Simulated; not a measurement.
## Electronic structure of H2NNaS (SMILES N[S][Na]) in real space

```xyz
5

N    -1.8609    0.9440   -0.1486
Na    1.2931    1.6855    1.1128
S    -0.2086    0.3459   -0.4031
H    -2.1474    0.8250    0.8226
H    -1.9297    1.9358   -0.3745
```

Geometry: B3LYP-D3(BJ)/def2-SVP.

These are results of an electronic-structure code, isolated molecule in a Gaussian basis; Kohn-Sham density functional theory, functional PBE0, not measurements.

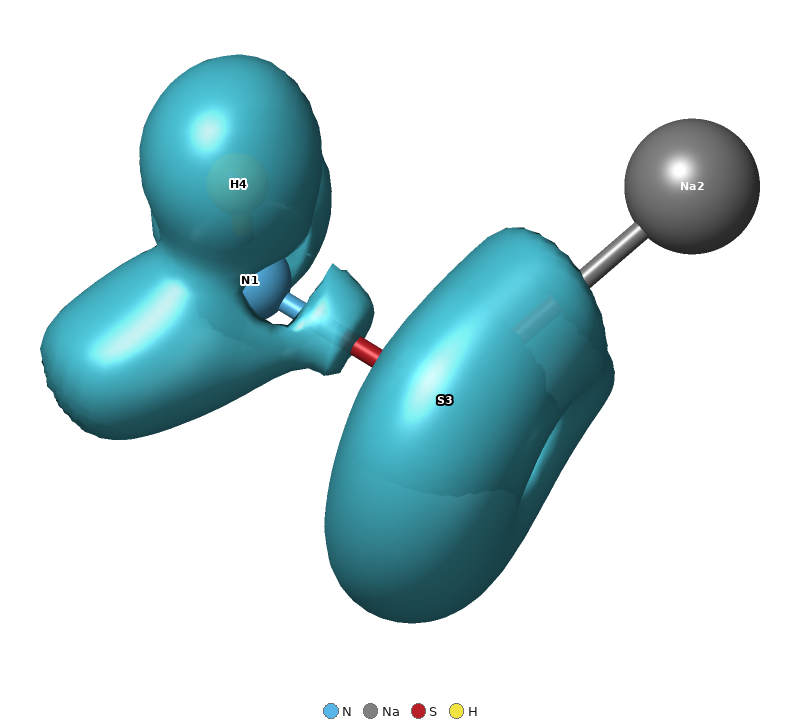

Figure 1. Isosurface of the electron localisation function at 0.75 (cyan), seen at a tilt. Only the valence region is drawn (cores and ρ < 0.01 e/Å³ removed).

Question: Identify the bonds, lone pairs and shells in this picture.

Answer: At this value the surface marks out one region wrapped around S (its valence shell) and one joined region spread over several atoms (H, N), in which their bonds and any lone pairs are merged. Profiles from the grid: S–N (1.78 Å): the ELF peaks at about 0.85 between the atoms; a shared electron pair. Na–S (2.52 Å): the ELF peaks at about 0.90 in the valence shell of S, 0.9 Å from its nucleus, and falls to about 0.15 next to Na (a largely ionic contact).

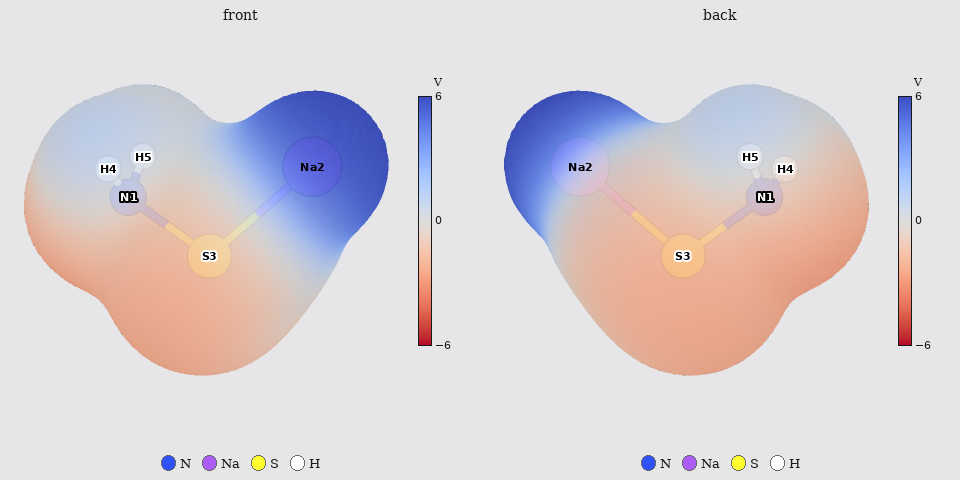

Figure 2. The electrostatic potential painted on the density surface at 0.002 e/bohr³, seen from the front and from behind; the colour scale runs from red (negative) to blue (positive).

Question: Describe the electrostatic potential map.

Answer: The most negative region (about −2.6 V) lies over N1, the most positive (about +5.9 V) over Na2. N1 is a likely acceptor of a hydrogen bond.

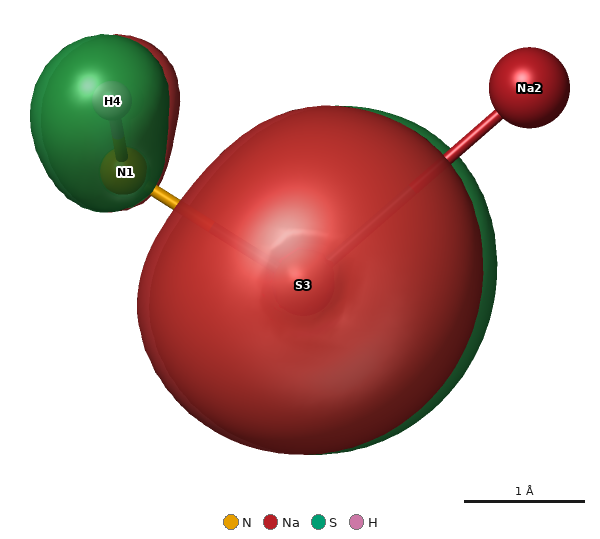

Figure 3. The HOMO−1 at ±0.08 Å⁻³ᐟ² (green and red are the two phases), seen across its widest extent.

Question: Describe this orbital and give its energy.

Answer: It lies mainly on S3 (about 85 %); largely a lone pair of S3. Its energy is −5.12 eV.

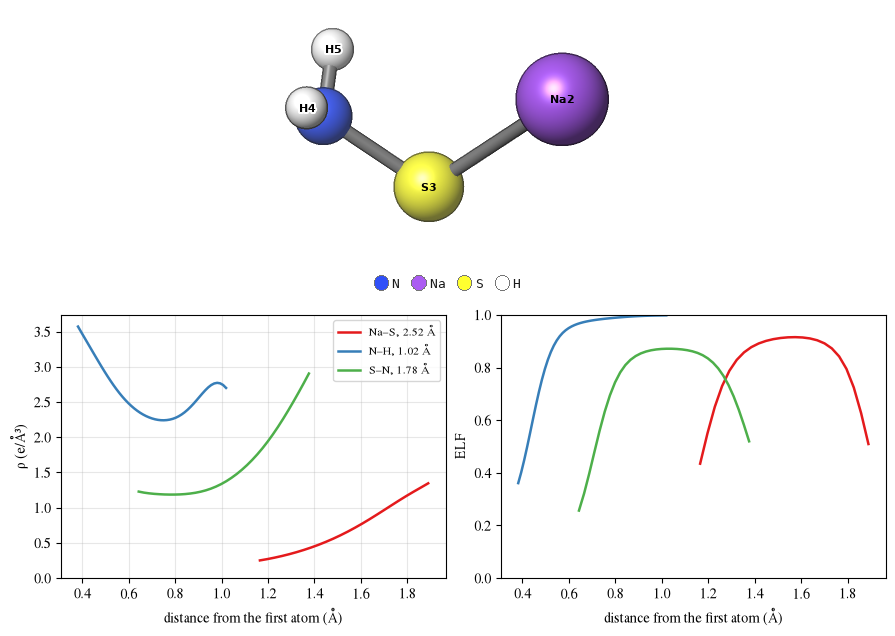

Figure 4. Total electron density and electron localisation function along straight lines between neighbouring atoms. The curves leave out the atomic cores. The structure is drawn too.

Question: What can be read from the curves?

Answer: Na–S (2.52 Å): ρ at the midpoint is about 0.31 e/Å³; the ELF peaks at about 0.90 in the valence shell of S, 0.9 Å from its nucleus, and falls to about 0.15 next to Na; an ionic contact with no shared pair.
N–H (1.02 Å): ρ at the midpoint is about 2.9 e/Å³; the ELF climbs to about 1 towards the hydrogen, as it does in any bond to H (an ordinary covalent bond to hydrogen).
S–N (1.78 Å): the density is about 1.2 e/Å³ at the midpoint; the ELF peaks at about 0.85 between the atoms, as expected for localised, covalent bonding.

Run time: the run behind this (5 atoms in its input) took 4.2 s of wall time on one thread of Arm Neoverse V2. Launch command: `dft run input.yaml --threads 1 --pin off --max-ram 2610MiB --events-out events.jsonl --progress --plain --runs-dir runs`. The host was shared with other jobs. The program was a development build.
